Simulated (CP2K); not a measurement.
# CH2AlFO (SMILES [F][Al]1[CH2][O]1) at AM1

Aim: the vertical singlet–triplet gap of CH2AlFO at AM1, from 2 runs. 

The results are computed with CP2K 2026.2.

1 further run of the same task is left out (it didn't finish).

## (1) The molecule

CH2AlFO has 6 atoms, charge 0, and is taken as a singlet. As SMILES, `[F][Al]1[CH2][O]1`. Geometry: a GFN2-xTB relaxation, a rough one for these elements and not checked as a minimum.

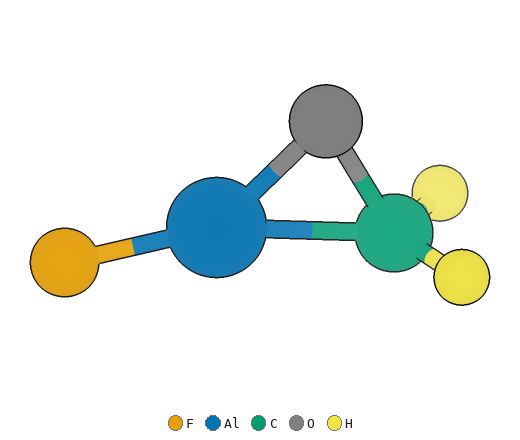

Viewed from a chosen angle; fluorine amber, aluminium blue, carbon teal, oxygen grey, hydrogen yellow.

## (2) The energy at AM1

Input file mol.inp:

```
&FORCE_EVAL
 METHOD QUICKSTEP
 &DFT
  CHARGE 0
  MULTIPLICITY 1
  &QS
   METHOD AM1
   EPS_DEFAULT 1.0E-10
   &SE
    &COULOMB
     CUTOFF [angstrom] 50
     RC_RANGE [angstrom] 0
    &END COULOMB
    &EXCHANGE
     CUTOFF [angstrom] 50
     RC_RANGE [angstrom] 0
    &END EXCHANGE
   &END SE
  &END QS
  &POISSON
   PERIODIC NONE
   POISSON_SOLVER ANALYTIC
  &END POISSON
  &SCF
   SCF_GUESS ATOMIC
   EPS_SCF 1.0E-06
   MAX_SCF 150
   ADDED_MOS 2
   &DIAGONALIZATION
    ALGORITHM STANDARD
   &END DIAGONALIZATION
   &MIXING
    METHOD DIRECT_P_MIXING
    ALPHA 0.4
   &END MIXING
  &END SCF
  &PRINT
   &MOMENTS
    PERIODIC F
    REFERENCE COM
    MAX_MOMENT 1
   &END MOMENTS
   &MO ON
    ENERGIES T
    OCCUPATION_NUMBERS T
    NDIGITS 6
    &EACH
     QS_SCF 0
    &END EACH
    ADD_LAST NUMERIC
   &END MO
   &HIRSHFELD OFF
   &END HIRSHFELD
  &END PRINT
 &END DFT
 &SUBSYS
  &CELL
   ABC [angstrom] 10 12.2 9.4
   PERIODIC NONE
  &END CELL
  &COORD
   F      4.503850     4.012460     5.415010
   Al     4.653410     5.578580     4.946280
   C      5.259390     7.362000     4.755880
   O      4.007490     6.783640     3.984990
   H      5.992510     7.677700     4.023180
   H      4.929220     8.187540     5.374180
  &END COORD
 &END SUBSYS
&END FORCE_EVAL
&GLOBAL
 PROJECT_NAME mol
 RUN_TYPE ENERGY
 PRINT_LEVEL MEDIUM
&END GLOBAL
```

The run is started by

```
$ OMP_NUM_THREADS=1 cp2k.psmp mol.inp > mol.out
```

Standard output:

```text
CP2K| version string:                                       CP2K version 2026.2
[...]
 GLOBAL| Method name                                                        CP2K
[...]
 GLOBAL| Run type                                                         ENERGY
[...]
                             - Atoms:                                          6
[...]
                             - Spherical basis functions:                     18
[...]
 Number of electrons:                                                         22
[...]
     1 P_Mix/Diag. 0.40E+00    0.0     0.62226728       -32.7568838014 -3.28E+01
[...]
    18 DIIS/Diag.  0.20E-06    0.0     0.00000099       -37.1513283316 -2.17E-12
  *** SCF run converged in    18 steps ***
  Core-core repulsion energy [eV]:                           1067.53704305764063
  Core Hamiltonian energy [eV]:                             -1687.87793721972116
  Two-electron integral energy [eV]:                         -781.19632369821056
  Electronic energy [eV]:                                   -2078.47609906882644
  Total energy [eV]:                                        -1010.93905601118593
  Atomic reference energy [eV]:                              1007.19765266331308
  Heat of formation [kcal/mol]:                               -86.27881769790339
[...]
 SE_DIPOLE| Moment [Debye]         -1.17154398       0.33406645      -1.04936527
 SE_DIPOLE| Derivative [a.u.]       0.00000000       0.00000000       0.00000000
 ENERGY| Total FORCE_EVAL ( QS ) energy [hartree]            -37.151328331565573
[...]
```

Wall time 0.2 s (1 thread of Arm Neoverse V2, shared host).

## (3) The triplet, same level

Input file molecule.inp:

```
&GLOBAL
    PROJECT_NAME molecule
    RUN_TYPE ENERGY
    PRINT_LEVEL MEDIUM
&END GLOBAL

&FORCE_EVAL
    METHOD QUICKSTEP
    &DFT
        MULTIPLICITY 3
        SPIN_POLARIZED T
        &QS
            METHOD AM1
            EPS_DEFAULT 1.0E-10
            &SE
                &COULOMB
                    CUTOFF [angstrom] 50
                    RC_RANGE [angstrom] 0
                &END COULOMB
                &EXCHANGE
                    CUTOFF [angstrom] 50
                    RC_RANGE [angstrom] 0
                &END EXCHANGE
            &END SE
        &END QS
        &POISSON
            PERIODIC NONE
            POISSON_SOLVER ANALYTIC
        &END POISSON
        &SCF
            SCF_GUESS ATOMIC
            EPS_SCF 1.0E-06
            MAX_SCF 80
            ADDED_MOS 2
            &DIAGONALIZATION
                ALGORITHM STANDARD
            &END DIAGONALIZATION
            &MIXING
                METHOD DIRECT_P_MIXING
                ALPHA 0.4
            &END MIXING
        &END SCF
        &PRINT
            &MOMENTS
                PERIODIC F
                REFERENCE COM
                MAX_MOMENT 1
            &END MOMENTS
            &MO ON
                ENERGIES T
                OCCUPATION_NUMBERS T
                NDIGITS 6
                &EACH
                    QS_SCF 0
                &END EACH
                ADD_LAST NUMERIC
            &END MO
            &HIRSHFELD OFF
            &END HIRSHFELD
        &END PRINT
    &END DFT
    &SUBSYS
        &CELL
            ABC 10 12.2 9.4
            PERIODIC NONE
        &END CELL
        &COORD
            F      4.503850     4.012460     5.415010
            Al     4.653410     5.578580     4.946280
            C      5.259390     7.362000     4.755880
            O      4.007490     6.783640     3.984990
            H      5.992510     7.677700     4.023180
            H      4.929220     8.187540     5.374180
        &END COORD
    &END SUBSYS
&END FORCE_EVAL
```

The run is started by

```
$ OMP_NUM_THREADS=1 cp2k.psmp -i molecule.inp > molecule.out 2>&1
```

Standard output:

```text
CP2K| version string:                                       CP2K version 2026.2
[...]
 GLOBAL| Method name                                                        CP2K
[...]
 GLOBAL| Run type                                                         ENERGY
[...]
                             - Atoms:                                          6
[...]
                             - Spherical basis functions:                     18
[...]
 Number of electrons:                                                         12
[...]
     1 P_Mix/Diag. 0.40E+00    0.0     0.58657373       -32.7568838014 -3.28E+01
[...]
    21 DIIS/Diag.  0.22E-06    0.0     0.00000036       -37.0767287836 -1.66E-11
  *** SCF run converged in    21 steps ***
  Core-core repulsion energy [eV]:                           1067.53704305764063
  Core Hamiltonian energy [eV]:                             -1679.93775208543775
  Two-electron integral energy [eV]:                         -793.01678009864850
  Electronic energy [eV]:                                   -2076.44614213476189
  Total energy [eV]:                                        -1008.90909907712148
  Atomic reference energy [eV]:                              1007.19765266331308
  Heat of formation [kcal/mol]:                               -39.46689501431364
[...]
 SE_DIPOLE| Moment [Debye]         -0.67764531      -1.44318178       0.00773848
 SE_DIPOLE| Derivative [a.u.]       0.00000000       0.00000000       0.00000000
 ENERGY| Total FORCE_EVAL ( QS ) energy [hartree]            -37.076728783642345
[...]
```

Run time: 0.22 s. Hardware: 1 thread of Arm Neoverse V2, shared host.

## (4) Results

At AM1:

| quantity | value |
| --- | --- |
| singlet: total energy | -37.15133 Eh |
| singlet: dipole moment | 1.61 D |
| singlet: HOMO energy | -9.74 eV |
| singlet: LUMO energy | -0.20 eV |
| singlet: HOMO–LUMO gap | 9.54 eV |
| singlet: heat of formation | -86.3 kcal/mol |
| triplet: total energy | -37.07673 Eh |
| triplet: dipole moment | 1.59 D |
| triplet: HOMO energy (highest over α and β) | -7.37 eV |
| triplet: LUMO energy (lowest over α and β) | -2.02 eV |
| triplet: heat of formation | -39.5 kcal/mol |
| vertical energy of the triplet above the singlet | 2.030 eV |

What this shows: At this shape the triplet lies 2.03 eV (196 kJ/mol) above the singlet.
